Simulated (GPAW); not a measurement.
# 1 ML V on Ta(001), 2 substrate layers: cost and accuracy of all numerical settings together

Wanted: the cheapest choice of all numerical settings together that holds the magnetic results of 1 ML V on Ta(001), 2 substrate layers.

Calculated with GPAW 26.7.0; LDA; plane waves with GPAW's PAW setups, scalar-relativistic.

### Step 1. The starting structure

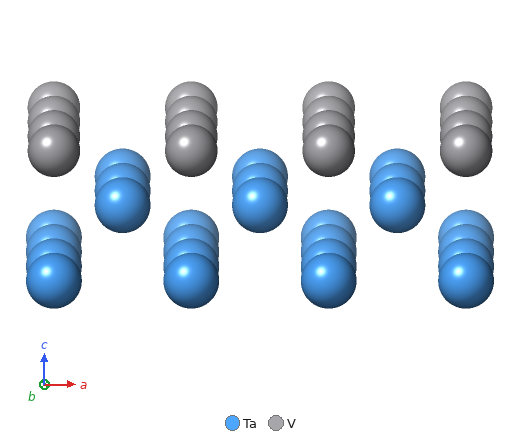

Start, viewed nearly edge on; tantalum blue, vanadium grey. 3×3×1 cells are drawn. Some periodic images of atoms are drawn too.

The cell holds 3 atoms: 2 Ta and 1 V. Its edges and angles: a = 3.303 Å, b = 3.303 Å, c = 17.141 Å, α = 90.0°, β = 90.0°, γ = 90.0°. pseudomorphic film on the substrate's lattice, hard-sphere layer spacings, unrelaxed, 14 A of vacuum. Vacuum lies along c.

### Step 2. Rung 1 (280 eV, mesh 4×4×1), start ferro +

Several settings change at once from rung to rung, from a quick look to a careful run; the headings and inputs name them.

order1.py

```python
import json
import numpy as np
from ase import Atoms
from ase.parallel import paropen, parprint
from gpaw import GPAW

atoms = Atoms(['Ta', 'Ta', 'V'],
    cell=[[3.30256, 0.0, 0.0],
         [0.0, 3.30256, 0.0],
         [0.0, 0.0, 17.141155]],
    scaled_positions=[[0.0, 0.0, 0.408374],
         [0.5, 0.5, 0.504708],
         [0.0, 0.0, 0.591626]],
    pbc=True,
    magmoms=[0.0, 0.0, 1.5])
atoms.calc = GPAW(mode={'name': 'pw', 'ecut': 280},
    xc='LDA',
    kpts={'size': (4, 4, 1), 'gamma': True},
    occupations={'name': 'methfessel-paxton', 'width': 0.2},
    convergence={'density': 1e-05, 'energy': 1e-05},
    maxiter=200,
    symmetry={'tolerance': 1e-4},
    txt='order1.txt')
e = atoms.get_potential_energy(force_consistent=True)
res = {'free_energy': e, 'energy_sigma0': atoms.get_potential_energy(), 'fermi_energy': atoms.calc.get_fermi_level()}
res['moments'] = atoms.get_magnetic_moments().tolist()
res['total'] = atoms.get_magnetic_moment()
parprint('site moments (muB):', np.round(res['moments'], 3))
parprint(f"total moment: {res['total']:.3f} muB")
parprint(f'free energy: {e:.6f} eV')
atoms.calc.write('order1.gpw')
with paropen('results.json', 'w') as f:
    json.dump(res, f)
```

Run with:

```sh
$ OMP_NUM_THREADS=1 mpirun -n 2 gpaw python order1.py > order1.log
```

Numbers of over 12 decimals in the logs are rounded to 6 here.

The program printed:

```text
site moments (muB): [-0.074 -0.1    0.768]
total moment: 0.683 muB
free energy: -26.507351 eV

--- order1.txt ---
Input parameters:
  mode=PW(ecut=280),
  convergence={'density': 1e-05, 'energy': 1e-05},
  kpts=MonkhorstPack(size=(4, 4, 1), gamma=True),
  maxiter=200,
  occupations=Occupations(name='methfessel-paxton', width=0.2),
  symmetry=Symmetry(tolerance=0.0001),
  xc=XC(name='LDA')

Diagonalizing LCAO Hamiltonian
Converting LCAO to pw mode
   .-------.
  /|       |
 * |       |
 | |       |
 | |       |
 | |       |
 | |       |
 | |       |
 | |       |
 | |       |
 | |       |
 V |  Ta   |
 | |       |
 | |       |
 Ta|       |
 | |       |
 | |       |
 | |       |
 | |       |
 | |       |
 | |       |
 | .-------.
 |/       /
 *-------*

Atoms  # Å, Bohr magnetons
|   | symbol |        x |        y |         z |    initial magnetic moments |
|---|--------|----------|----------|-----------|-----------------------------|
| 0 |     Ta | 0.000000 | 0.000000 |  7.000002 | ( 0.0000,  0.0000,  0.0000) |
| 1 |     Ta | 1.651280 | 1.651280 |  8.651278 | ( 0.0000,  0.0000,  0.0000) |
| 2 |      V | 0.000000 | 0.000000 | 10.141153 | ( 0.0000,  0.0000,  1.5000) |

Unit cell  # Å
| periodic |        x |        y |         z |   lengths |    angles |
|----------|----------|----------|-----------|-----------|-----------|
|      yes | 3.302560 | 0.000000 |  0.000000 |  3.302560 | 90.000000 |
|      yes | 0.000000 | 3.302560 |  0.000000 |  3.302560 | 90.000000 |
|      yes | 0.000000 | 0.000000 | 17.141155 | 17.141155 | 90.000000 |

Number of symmetries: 8

BZ-sampling:
  Number of BZ points: 16
  Number of IBZ points: 6

  Monkhorst-Pack size: [4, 4, 1]
  Monkhorst-Pack shift: [0.125, 0.125, 0.0]

Plane wave coefficients: 2019
Cutoff: 280.0 eV

Spin-components: 2 (collinear spins)
Bands:           29
Projectors:      18
Spin-degeneracy: 1
Datatype:        complex128

Parallelization:
  kpt:    2
  domain: 1
  band:   1

Density:
  Valence electrons: 39.0
  Components: 2
  Grid points: [14 14 70]
  Charge: 0.0  # |e|

Potential:
  Grid points: [14 14 70]

[... setups left out ...]
Reference energy: -873612.240998  # eV

eigensolver:
  PPCG
  Converge bands: occupied
  niter=2

density mixing:
  MSR1-Mixer
  Pratt-step length: 0.05
  Maximum mixing coefficient: 0.75
  Old densities: 10
  SVD Regularization: 0.005
  Good broyden scale: 1.0
  Trust region scale: 1.0
  Backstep threshold: 4.0
  History deletion threshold: 6.0
  Fourier metric: weight=20.0, sigma=0.015

occupation numbers:
  Methfessel-Paxton:
    width: 0.2000  # eV
    order: 0

poisson solver:
  ecut: 2240.0  # eV

xc functional:
  name: None

convergence criteria:
- Maximum integral of absolute [dens]ity change: 1e-05 electrons / valence electron
- Maximum [total energy] change in last 3 cyles: 1e-05 eV / valence electron
- Maximum integral of absolute [eigenst]ate change: 4e-08 eV^2 / valence electron
maximum number of iterations: 200

SCF iterations
|iter     |      energy | eigst |  dens |  magmom |
|---------|-------------|-------|-------|---------|
|iter:   1|       0s |  -29.712495 | +0.09 |       |  +1.5030|
|iter:   2|       0s |  -28.195979 | -0.94 | -0.91 |  +1.4742|
|iter:   3|       1s |  -27.635136 | -1.46 | -0.96 |  +1.4386|
|iter:   4|       1s |  -26.938301 | -1.13 | -1.06 |  +1.3797|
|iter:   5|       2s |  -26.856245 | -1.80 | -1.20 |  +1.3375|
|iter:   6|       2s |  -26.564436 | -1.59 | -1.21 |  +1.2632|
|iter:   7|       3s |  -26.459526 | -2.15 | -1.36 |  +1.1597|
|iter:   8|       3s |  -26.450311 | -2.41 | -1.61 |  +1.0404|
|iter:   9|       3s |  -26.457184 | -3.57 | -1.98 |  +0.9733|
|iter:  10|       4s |  -26.457056 | -3.55 | -2.12 |  +0.8881|
|iter:  11|       4s |  -26.457507 | -3.93 | -2.28 |  +0.8400|
|iter:  12|       5s |  -26.457656 | -4.35 | -2.76 |  +0.7982|
|iter:  13|       5s |  -26.457966 | -4.18 | -2.71 |  +0.7423|
|iter:  14|       6s |  -26.458364 | -4.32 | -2.82 |  +0.7038|
|iter:  15|       6s |  -26.458402 | -4.74 | -2.82 |  +0.6850|
|iter:  16|       7s |  -26.458373c| -5.25 | -3.22 |  +0.6785|
|iter:  17|       7s |  -26.458413c| -5.79 | -3.40 |  +0.6792|
|iter:  18|       8s |  -26.458396c| -6.40 | -3.76 |  +0.6798|
|iter:  19|       8s |  -26.458390c| -7.07 | -4.03 |  +0.6823|
|iter:  20|       9s |  -26.458391c| -8.05c| -4.45 |  +0.6826|
|iter:  21|       9s |  -26.458389c| -7.98c| -4.69 |  +0.6831|
|iter:  22|       9s |  -26.458391c| -8.24c| -4.87 |  +0.6831|
|iter:  23|       9s |  -26.458390c| -8.58c| -5.14c|  +0.6832|

Converged in 23 steps
Energy contributions relative to reference atoms: (reference = -873612.240998)

Energy contributions:
  Kinetic:         -19.661595
  Coulomb:          14.046329
  Zero:             -0.290007
  External:          0.000000
  Xc:              -20.504156
  Entropy:          -0.097922
  Spinorbit:         0.000000
  ----------------------------
  Free energy:     -26.507351
  Extrapolated:    -26.458390

dipole moment: (-19.854050, -19.854050, 0.037189)  # |e|*Ang

Total magnetic moment: (0.000000, 0.000000, 0.683202)

Local magnetic moments
|        x |        y |         z |
|----------|----------|-----------|
| 0.000000 | 0.000000 | -0.073641 |  # Ta   0
| 0.000000 | 0.000000 | -0.100425 |  # Ta   1
| 0.000000 | 0.000000 |  0.768020 |  # V    2

Fermi level: 0.257
Eigenvalues  # (at kpt = [0.000, 0.000, 0.000])
| band index |      eig [eV] | occ [0-1] |      eig [eV] | occ [0-1] |
|------------|---------------|-----------|---------------|-----------|
|          0 |       -67.854 |     1.000 |       -67.886 |     1.000 |
|        ... |               |           |               |           |
|         11 |       -33.504 |     1.000 |       -33.559 |     1.000 |
|         12 |        -6.341 |     1.000 |        -6.335 |     1.000 |
|         13 |        -3.507 |     1.000 |        -3.458 |     1.000 |
|         14 |        -2.911 |     1.000 |        -2.886 |     1.000 |
|         15 |        -2.506 |     1.000 |        -2.344 |     1.000 |
|         16 |        -0.814 |     1.000 |        -0.541 |     1.000 |
|         17 |         0.059 |     0.919 |         0.084 |     0.890 |
|         18 |         0.251 |     0.518 |         0.617 |     0.005 |
|         19 |         0.321 |     0.325 |         0.707 |     0.001 |
|         20 |         0.321 |     0.325 |         0.707 |     0.001 |
|         21 |         0.495 |     0.047 |         0.883 |     0.000 |
|         22 |         0.940 |     0.000 |         1.090 |     0.000 |
|         23 |         0.940 |     0.000 |         1.090 |     0.000 |
|         24 |         1.965 |     0.000 |         2.135 |     0.000 |
|         25 |         2.166 |     0.000 |         2.313 |     0.000 |
|        ... |               |           |               |           |
|         28 |         3.516 |     0.000 |         3.582 |     0.000 |

No gap
No difference between direct/indirect transitions
```

Wall time 13 s (2 MPI ranks of Arm Neoverse V2, shared host); peak memory 0.38 GiB; 25 s of CPU time.

Spin moment in the augmentation sphere by atom:

```csv
atom,spin moment in the augmentation sphere (μB)
Ta1,-0.074
Ta2,-0.100
V3,0.768
```

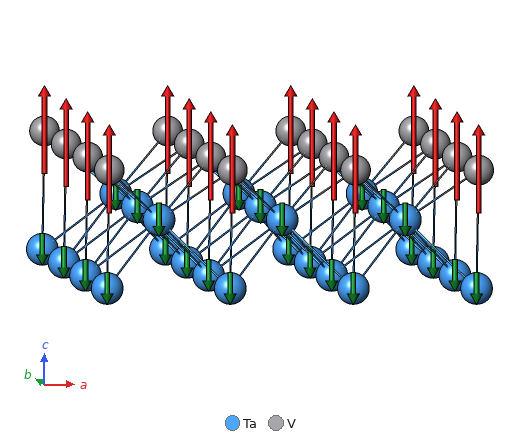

Spin moment in the augmentation sphere as arrows, the longest 0.768 μB. Up and down stand for the sign. Arrows give size and sign along the axis of quantisation, drawn up and down the page. Each arrow also spans its atom, so small moments look longer than they are. The two directions have two colours. 3×3×1 cells are drawn. Some periodic images of atoms are drawn too.

This step gave:

```yaml
magnetization: 0.6832 μB
final_state: ferromagnetic
```

After 23 cycles the largest moment stands at 0.768 μB.

### Step 3. Rung 1 (280 eV, mesh 2×4×1), start antiferro q=(1/2,1/2,0) +-

The second start gives the energy difference between the two end states, the quantity that is followed up the ladder. Its q is in fractions of the reciprocal vectors of the first run's cell.

order2.py

```python
import json
import numpy as np
from ase import Atoms
from ase.parallel import paropen, parprint
from gpaw import GPAW

atoms = Atoms(['Ta', 'Ta', 'Ta', 'Ta', 'V', 'V'],
    cell=[[6.60512, 0.0, 0.0],
         [3.30256, 3.30256, 0.0],
         [0.0, 0.0, 17.141155]],
    scaled_positions=[[0.0, 0.0, 0.408374],
         [0.5, 0.0, 0.408374],
         [0.0, 0.5, 0.504708],
         [0.5, 0.5, 0.504708],
         [0.0, 0.0, 0.591626],
         [0.5, 0.0, 0.591626]],
    pbc=True,
    magmoms=[0.0, 0.0, 0.0, 0.0, 1.5, -1.5])
atoms.calc = GPAW(mode={'name': 'pw', 'ecut': 280},
    xc='LDA',
    kpts={'size': (2, 4, 1), 'gamma': True},
    occupations={'name': 'methfessel-paxton', 'width': 0.2},
    convergence={'density': 1e-05, 'energy': 1e-05},
    maxiter=200,
    symmetry={'tolerance': 1e-4},
    txt='order2.txt')
e = atoms.get_potential_energy(force_consistent=True)
res = {'free_energy': e, 'energy_sigma0': atoms.get_potential_energy(), 'fermi_energy': atoms.calc.get_fermi_level()}
res['moments'] = atoms.get_magnetic_moments().tolist()
res['total'] = atoms.get_magnetic_moment()
parprint('site moments (muB):', np.round(res['moments'], 3))
parprint(f"total moment: {res['total']:.3f} muB")
parprint(f'free energy: {e:.6f} eV')
atoms.calc.write('order2.gpw')
with paropen('results.json', 'w') as f:
    json.dump(res, f)
```

Run with:

```sh
$ OMP_NUM_THREADS=1 mpirun -n 2 gpaw python order2.py > order2.log
```

The program printed:

```text
UserWarning: Initial realspace grid (27,20,70) inconsistent with symmetries.
UserWarning: Initial realspace grid (27,20,70) inconsistent with symmetries.
UserWarning: Using symmetrized grid: (27,27,70).

UserWarning: Using symmetrized grid: (27,27,70).

site moments (muB): [-0.223  0.223  0.     0.     1.04  -1.04 ]
total moment: 0.000 muB
free energy: -53.028444 eV

--- order2.txt ---
Input parameters:
  mode=PW(ecut=280),
  convergence={'density': 1e-05, 'energy': 1e-05},
  kpts=MonkhorstPack(size=(2, 4, 1), gamma=True),
  maxiter=200,
  occupations=Occupations(name='methfessel-paxton', width=0.2),
  symmetry=Symmetry(tolerance=0.0001),
  xc=XC(name='LDA')

Diagonalizing LCAO Hamiltonian
Converting LCAO to pw mode

       V       V
            Ta      Ta

       Ta      Ta

Atoms  # Å, Bohr magnetons
|   | symbol |        x |        y |         z |    initial magnetic moments |
|---|--------|----------|----------|-----------|-----------------------------|
| 0 |     Ta | 0.000000 | 0.000000 |  7.000002 | ( 0.0000,  0.0000,  0.0000) |
| 1 |     Ta | 3.302560 | 0.000000 |  7.000002 | ( 0.0000,  0.0000,  0.0000) |
| 2 |     Ta | 1.651280 | 1.651280 |  8.651278 | ( 0.0000,  0.0000,  0.0000) |
| 3 |     Ta | 4.953840 | 1.651280 |  8.651278 | ( 0.0000,  0.0000,  0.0000) |
| 4 |      V | 0.000000 | 0.000000 | 10.141153 | ( 0.0000,  0.0000,  1.5000) |
| 5 |      V | 3.302560 | 0.000000 | 10.141153 | ( 0.0000,  0.0000, -1.5000) |

Number of symmetries: 4

BZ-sampling:
  Number of BZ points: 8
  Number of IBZ points: 5

  Monkhorst-Pack size: [2, 4, 1]
  Monkhorst-Pack shift: [0.25, 0.125, 0.0]

[...]
Converged in 26 steps
Energy contributions relative to reference atoms: (reference = -1747224.481996)

Energy contributions:
  Kinetic:         -37.895464
  Coulomb:          26.922840
  Zero:             -0.583221
  External:          0.000000
  Xc:              -41.291089
  Entropy:          -0.181510
  Spinorbit:         0.000000
  ----------------------------
  Free energy:     -53.028444
  Extrapolated:    -52.937689

dipole moment: (-103.227108, -39.703527, 0.073696)  # |e|*Ang

Total magnetic moment: (0.000000, 0.000000, 0.000008)

Local magnetic moments
|        x |        y |         z |
|----------|----------|-----------|
| 0.000000 | 0.000000 | -0.223391 |  # Ta   0
| 0.000000 | 0.000000 |  0.223389 |  # Ta   1
| 0.000000 | 0.000000 |  0.000002 |  # Ta   2
| 0.000000 | 0.000000 |  0.000002 |  # Ta   3
| 0.000000 | 0.000000 |  1.039711 |  # V    4
| 0.000000 | 0.000000 | -1.039705 |  # V    5

Fermi level: 0.240
Eigenvalues  # (at kpt = [0.000, 0.000, 0.000])
| band index |      eig [eV] | occ [0-1] |      eig [eV] | occ [0-1] |
|------------|---------------|-----------|---------------|-----------|
|          0 |       -67.929 |     1.000 |       -67.929 |     1.000 |
|        ... |               |           |               |           |
|         29 |        -2.480 |     1.000 |        -2.480 |     1.000 |
|         30 |        -1.508 |     1.000 |        -1.508 |     1.000 |
|         31 |        -1.508 |     1.000 |        -1.508 |     1.000 |
|         32 |        -0.865 |     1.000 |        -0.865 |     1.000 |
[...]
|         42 |         0.895 |     0.000 |         0.895 |     0.000 |
|         43 |         1.471 |     0.000 |         1.471 |     0.000 |
|         44 |         1.472 |     0.000 |         1.472 |     0.000 |
|        ... |               |           |               |           |
|         50 |         2.744 |     0.000 |         2.744 |     0.000 |

No gap
No difference between direct/indirect transitions
```

Elapsed: 69 s, on 2 MPI ranks; peak memory 0.58 GiB.

Spin moment in the augmentation sphere by atom:

```csv
atom,spin moment in the augmentation sphere (μB)
Ta1,-0.22
Ta2,0.22
Ta3,0.00
Ta4,0.00
V5,1.04
V6,-1.04
```

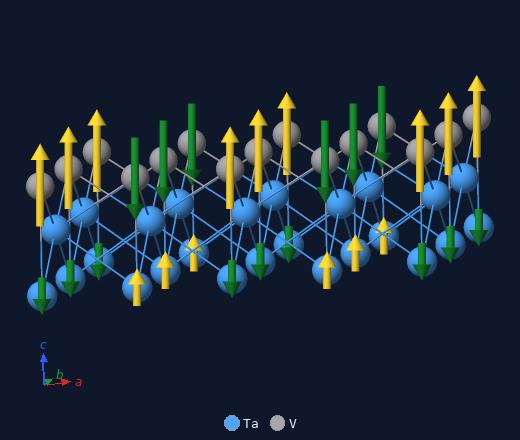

Spin moment in the augmentation sphere as arrows, the longest 1.04 μB. Up and down stand for the sign. Arrows give size and sign along the axis of quantisation, drawn up and down the page. Each arrow also spans its atom, so small moments look longer than they are. The two directions have two colours. 2×2×1 cells are drawn. Some periodic images of atoms are drawn too.

Numbers from this step:

- magnetization: 0 μB
- final state: antiferromagnetic

This start lies -6.9 meV a seeded atom from the first; its largest moment is 1.04 μB.

### Step 4. Rung 2 (380 eV, mesh 6×6×1), start ferro +

order1.py is the script of step 2 with these lines changed:

```diff
@@ -15,6 +15,6 @@
     magmoms=[0.0, 0.0, 1.5])
-atoms.calc = GPAW(mode={'name': 'pw', 'ecut': 280},
+atoms.calc = GPAW(mode={'name': 'pw', 'ecut': 380},
     xc='LDA',
-    kpts={'size': (4, 4, 1), 'gamma': True},
-    occupations={'name': 'methfessel-paxton', 'width': 0.2},
+    kpts={'size': (6, 6, 1), 'gamma': True},
+    occupations={'name': 'methfessel-paxton', 'width': 0.15},
     convergence={'density': 1e-05, 'energy': 1e-05},
```

Run with:

```sh
$ OMP_NUM_THREADS=1 mpirun -n 2 gpaw python order1.py > order1.log
```

The program printed:

```text
site moments (muB): [-0.094 -0.054  0.527]
total moment: 0.396 muB
free energy: -26.737575 eV

--- order1.txt ---
Input parameters:
  mode=PW(ecut=380),
  convergence={'density': 1e-05, 'energy': 1e-05},
  kpts=MonkhorstPack(size=(6, 6, 1), gamma=True),
  maxiter=200,
  occupations=Occupations(name='methfessel-paxton', width=0.15),
  symmetry=Symmetry(tolerance=0.0001),
  xc=XC(name='LDA')

[...]
|         13 |        -3.500 |     1.000 |        -3.492 |     1.000 |
[...]
|         23 |         0.911 |     0.000 |         0.989 |     0.000 |
|         24 |         1.950 |     0.000 |         2.048 |     0.000 |
|         25 |         2.130 |     0.000 |         2.213 |     0.000 |
|        ... |               |           |               |           |
|         28 |         3.487 |     0.000 |         3.543 |     0.000 |

No gap
No difference between direct/indirect transitions

[key lines of the parts left out:]
Free energy:     -26.737575
Converged in 24 steps
dipole moment: (-19.864176, -19.864176, 0.037005)  # |e|*Ang
Fermi level: 0.285
```

Run time: 25 s. Hardware: 2 MPI ranks; peak memory 0.42 GiB; 50 s of CPU time.

Numbers from this step:

```yaml
magnetization: 0.3961 μB
final_state: ferromagnetic
largest_moment: 0.5271 μB
```

The largest moment moves by -0.24 μB from rung 1, at 2.0 times its CPU time.

### Step 5. Rung 2 (380 eV, mesh 3×6×1), start antiferro q=(1/2,1/2,0) +-

order2.py is the script of step 3 with these lines changed:

```diff
@@ -18,6 +18,6 @@
     magmoms=[0.0, 0.0, 0.0, 0.0, 1.5, -1.5])
-atoms.calc = GPAW(mode={'name': 'pw', 'ecut': 280},
+atoms.calc = GPAW(mode={'name': 'pw', 'ecut': 380},
     xc='LDA',
-    kpts={'size': (2, 4, 1), 'gamma': True},
-    occupations={'name': 'methfessel-paxton', 'width': 0.2},
+    kpts={'size': (3, 6, 1), 'gamma': True},
+    occupations={'name': 'methfessel-paxton', 'width': 0.15},
     convergence={'density': 1e-05, 'energy': 1e-05},
```

Run with:

```sh
$ OMP_NUM_THREADS=1 mpirun -n 2 gpaw python order2.py > order2.log
```

The program printed:

```text
UserWarning: Initial realspace grid (30,21,80) inconsistent with symmetries.
UserWarning: Initial realspace grid (30,21,80) inconsistent with symmetries.
UserWarning: Using symmetrized grid: (30,30,80).

UserWarning: Using symmetrized grid: (30,30,80).

site moments (muB): [-0.194  0.194 -0.    -0.     0.943 -0.942]
total moment: 0.001 muB
free energy: -53.483314 eV

--- order2.txt ---
Input parameters:
[...]
|         32 |        -0.892 |     1.000 |        -0.892 |     1.000 |
[...]
|         42 |         0.857 |     0.000 |         0.857 |     0.000 |
|         43 |         1.398 |     0.000 |         1.399 |     0.000 |
|         44 |         1.429 |     0.000 |         1.429 |     0.000 |
|        ... |               |           |               |           |
|         50 |         2.724 |     0.000 |         2.724 |     0.000 |

No gap
No difference between direct/indirect transitions

[key lines of the parts left out:]
Free energy:     -53.483314
Converged in 28 steps
dipole moment: (-103.260338, -39.720034, 0.073315)  # |e|*Ang
Fermi level: 0.275
```

Run time: 2.5 min. Hardware: 2 MPI ranks; peak memory 0.76 GiB.

Read from the output:

```
magnetization  : 0 μB
final state    : antiferromagnetic
largest moment : 0.9427 μB
```

This start lies -4.1 meV a seeded atom from the first, a change of +2.8 meV since rung 1; its largest moment is 0.943 μB.

(Continued in part 2 of 2.)

[Logs and program files are shortened in this print: banners, set-up blocks, solver, clock and traceback lines can be left out without a mark of their own.]

[Logs are printed without paths, hosts, clocks, repeated set-up lines and the standing remarks that a program may print on its own settings, such as how far it seeks lower states.]

[Hosts, paths, dates, database ids (printed as entryN), source tags and the programs' standing remarks are cut or masked in the printed files.]

[Where a cell is said to come from a database of computed structures, the database is the Materials Project.]
